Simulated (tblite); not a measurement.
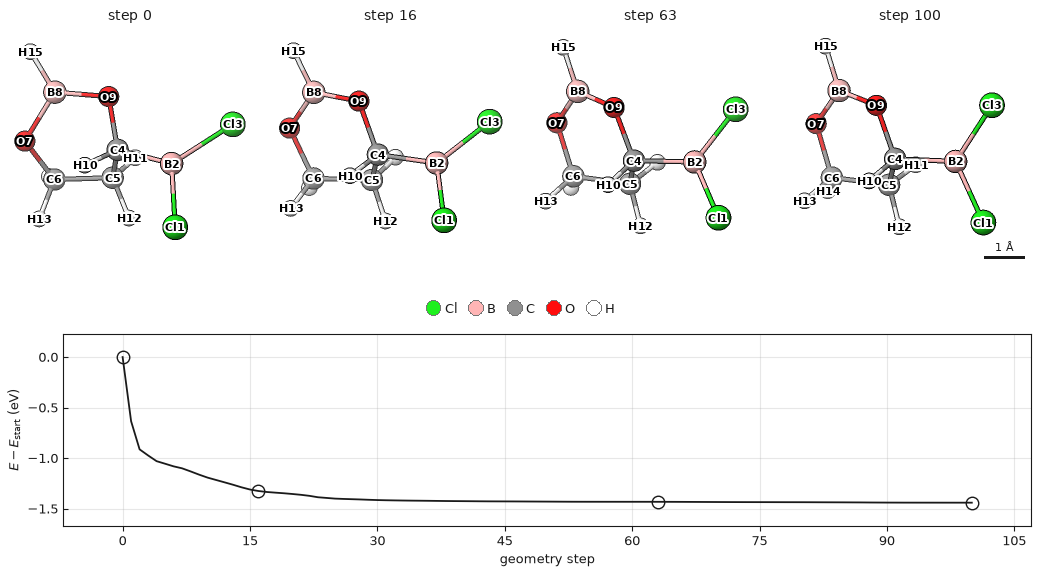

Frames of a relaxation of C3H6B2Cl2O2, marked on the history of the run. The picture is a ball-and-stick view, seen at a tilt.

These are results of GFN2-xTB geometry optimisation, gas phase (tblite 0.8.0), not measurements. 

**Describe the path.**

The atom that moves furthest after the best rigid fit is Cl1 (0.97 Å). Largest moves by element: Cl 0.97 Å, O 0.85 Å, H 0.63 Å, C 0.28 Å, B 0.12 Å. Near-neighbour distances that change, for instance: Cl1–B2 1.863 → 1.717 Å, B2–Cl3 1.838 → 1.698 Å, B8–O9 1.472 → 1.353 Å, C4–O9 1.371 → 1.426 Å. Bond angles that change, for instance: C4–O9–B8 106.0° → 120.3°, C6–O7–B8 113.2° → 119.6°, O7–B8–O9 118.5° → 124.5°. Groups turn about B2–C4 by about 20°. After 100 geometry steps the energy has fallen by 1.440 eV. From step 0 to 16: O7 moves most (0.62 Å), energy −1.325 eV. From step 16 to 63: Cl3 moves most (0.49 Å), energy −0.107 eV. From step 63 to 100: Cl3 moves most (0.54 Å), energy −0.009 eV.

```json
{"step": "0", "E − E(0), eV": "0.0000"}
{"step": "1", "E − E(0), eV": "-0.6347"}
{"step": "2", "E − E(0), eV": "-0.9129"}
{"step": "3", "E − E(0), eV": "-0.9730"}
{"step": "4", "E − E(0), eV": "-1.0296"}
{"step": "5", "E − E(0), eV": "-1.0549"}
{"step": "6", "E − E(0), eV": "-1.0807"}
{"step": "7", "E − E(0), eV": "-1.1003"}
{"step": "8", "E − E(0), eV": "-1.1307"}
{"step": "9", "E − E(0), eV": "-1.1627"}
{"step": "10", "E − E(0), eV": "-1.1921"}
{"step": "15", "E − E(0), eV": "-1.3100"}
{"step": "19", "E − E(0), eV": "-1.3470"}
{"step": "24", "E − E(0), eV": "-1.3930"}
{"step": "29", "E − E(0), eV": "-1.4115"}
{"step": "34", "E − E(0), eV": "-1.4198"}
{"step": "38", "E − E(0), eV": "-1.4236"}
{"step": "43", "E − E(0), eV": "-1.4269"}
{"step": "48", "E − E(0), eV": "-1.4286"}
{"step": "53", "E − E(0), eV": "-1.4307"}
{"step": "57", "E − E(0), eV": "-1.4312"}
{"step": "62", "E − E(0), eV": "-1.4314"}
{"step": "67", "E − E(0), eV": "-1.4325"}
{"step": "72", "E − E(0), eV": "-1.4343"}
{"step": "76", "E − E(0), eV": "-1.4348"}
{"step": "81", "E − E(0), eV": "-1.4357"}
{"step": "86", "E − E(0), eV": "-1.4373"}
{"step": "91", "E − E(0), eV": "-1.4393"}
{"step": "95", "E − E(0), eV": "-1.4398"}
{"step": "100", "E − E(0), eV": "-1.4400"}
```

A run of the GFN2-xTB geometry optimisation behind this (15 atoms in its input) took 0.84 s of wall time on one thread of Arm Neoverse V1, with a peak memory of 0.18 GiB. The host was shared with other jobs, which can slow a run.
